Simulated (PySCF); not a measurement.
## Electronic structure of C₅H₁₄AlN in real space

Input

```
{"job": {"kind": "nmr", "xc": "PBE0", "basis": "pcSseg-1"}, "charge": 0, "multiplicity": 1}
C      1.195391    -0.536162    -1.101844
N      0.686339     0.118662     0.091600
C      1.783379     0.602686     0.911595
C     -0.177898    -0.770678     0.867934
C     -1.447744    -1.109036     0.090331
C     -2.103235     0.196405    -0.402673
Al    -0.633185     1.583322    -0.517260
H      1.938176     0.106482    -1.571741
H      1.648336    -1.505890    -0.870916
H      0.378577    -0.669378    -1.811177
H      1.379386     1.116669     1.782686
H      2.367230     1.320900     0.336965
H      2.435528    -0.213008     1.242683
H      0.367123    -1.677366     1.168234
H     -0.468572    -0.220344     1.767882
H     -2.111647    -1.680424     0.746105
H     -1.201515    -1.756546    -0.753276
H     -2.786244     0.546713     0.391133
H     -2.766617    -0.038137    -1.243863
H      0.046889     2.053185    -1.839332
H     -0.538618     2.548888     0.714461
```

Run with:

```sh
OMP_NUM_THREADS=1 python probes_run.py task.json out
```

Geometry: GFN2-xTB.

Computed with PBE0/pcSseg-1, SCF density, gas phase, non-relativistic (PySCF 2.14.0).

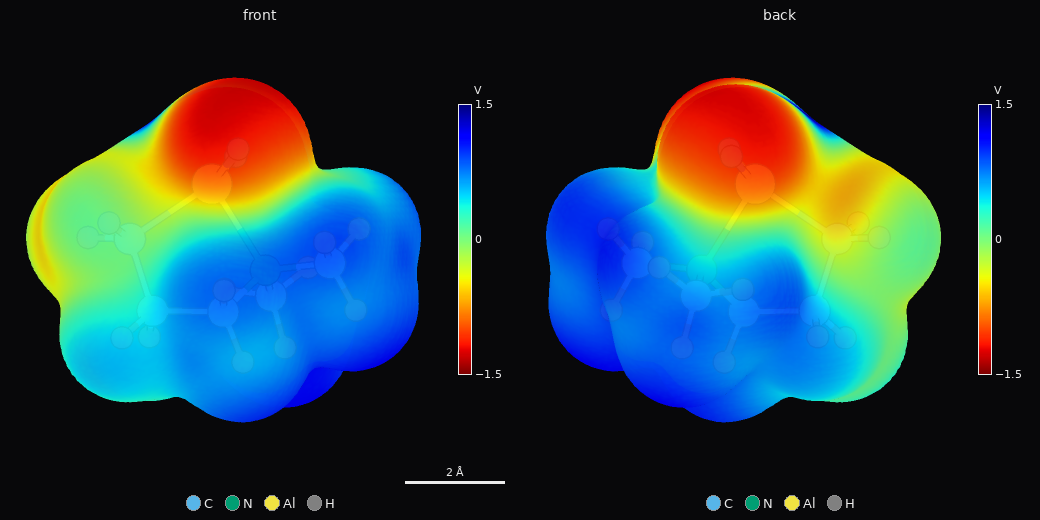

Figure 1. The electrostatic potential painted on the density surface at 0.002 e/bohr³, seen from the front and from behind; red is negative and blue positive.

Which sites attract a positive test charge, and which a negative one?

A positive charge is drawn to the negative regions and a negative charge to the positive ones. The most negative region (about −1.3 V, or −30 kcal/mol for a unit charge) lies over H21, the most positive (about +1.2 V, or +28 kcal/mol for a unit charge) over Al7, H9, H13 and H14.

How polar is the molecule by this calculation?

Its dipole moment is 4.19 D.

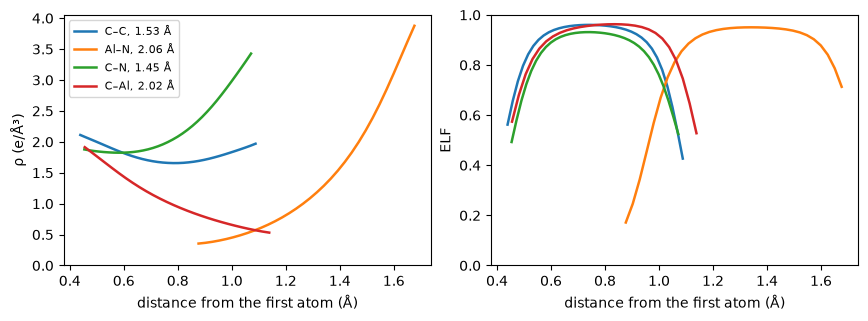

Figure 2. Total electron density and ELF along straight lines between neighbouring atoms. The curves leave out the atomic cores.

Compare the contacts.

C–C (1.53 Å): ρ is about 1.7 e/Å³ halfway; the ELF peaks at about 0.95 between the atoms, as expected for localised, covalent bonding.
Al–N (2.06 Å): the density is about 0.49 e/Å³ at the midpoint; the ELF peaks at about 0.95 in the valence shell of N, 0.7 Å from its nucleus, and is about 0.75 at the midpoint.
C–N (1.45 Å): ρ is about 1.9 e/Å³ halfway; the ELF peaks at about 0.95 between the atoms: localised, covalent bonding.
C–Al (2.02 Å): ρ at the midpoint is about 0.64 e/Å³; the ELF peaks at about 0.95 between the atoms; a polar covalent bond.

The PBE0/pcSseg-1 NMR shielding run behind this (21 atoms in its input) needed 31 s of wall time on one thread of Arm Neoverse V2, with a peak memory of 0.88 GiB. The host was shared, so the time is rough.
